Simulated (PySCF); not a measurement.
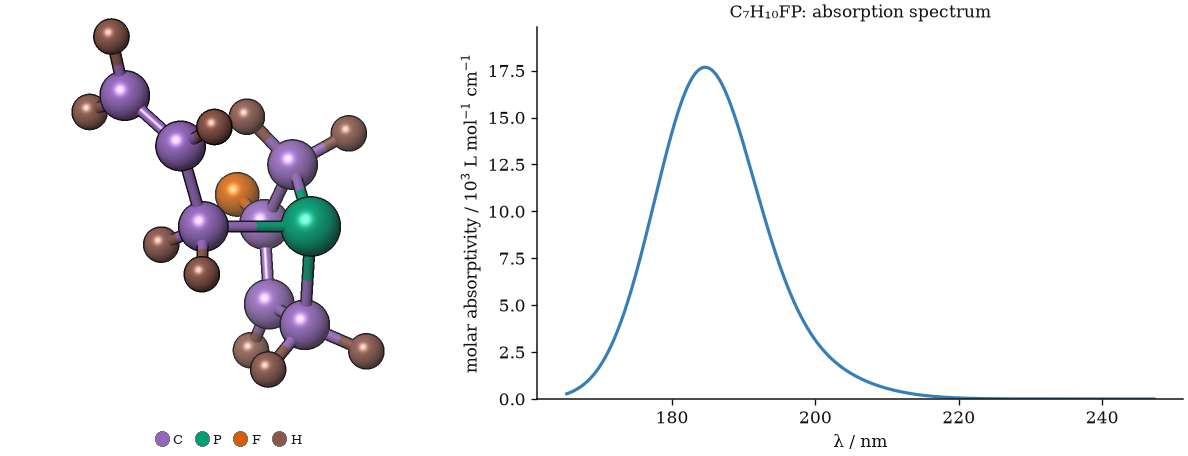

Computed absorption of C₇H₁₀FP, SMILES C=CCP1CC=C(F)C1. Vertical TDDFT excitations, ωB97X-D/def2-SVPD (IEF-PCM acetonitrile), PySCF, at a PBE0-D3(BJ)/def2-SVP geometry (no frequency check). Only the first 6 singlet excitations are included; each is broadened by a Gaussian of 1/e half-width 0.33 eV.

**Which of the computed transitions is the brightest, and what character does the calculation give it?**

S2 at 6.63 eV (187 nm), f = 0.153, mixed, the largest part being HOMO−1 → LUMO+1 (34 %).

**Where is the lowest singlet, and is it bright?**

S1 lies at 6.22 eV (199 nm) with f = 0.024, mainly HOMO → LUMO (67 %); it is weak.

**List the transitions behind the spectrum.**

| state | E (eV) | λ (nm) | f | main character |
| --- | --- | --- | --- | --- |
| S1 | 6.22 | 199 | 0.024 | HOMO → LUMO (67 %) |
| S2 | 6.63 | 187 | 0.153 | HOMO−1 → LUMO+1 (34 %) |
| S3 | 6.73 | 184 | 0.111 | HOMO → LUMO+3 (31 %) |
| S4 | 6.77 | 183 | 0.061 | HOMO → LUMO+1 (68 %) |
| S5 | 6.86 | 181 | 0.030 | HOMO → LUMO+2 (48 %) |
| S6 | 7.00 | 177 | 0.039 | HOMO−2 → LUMO (39 %) |

Note: one conformer of a flexible molecule; core orbitals are frozen in the response.

The TDDFT wB97X-D/def2-SVPD run behind this (19 atoms in its input) took 68 s (wall time) on one thread of Arm Neoverse V1, with a peak memory of 1.4 GiB. The host was shared with other jobs.
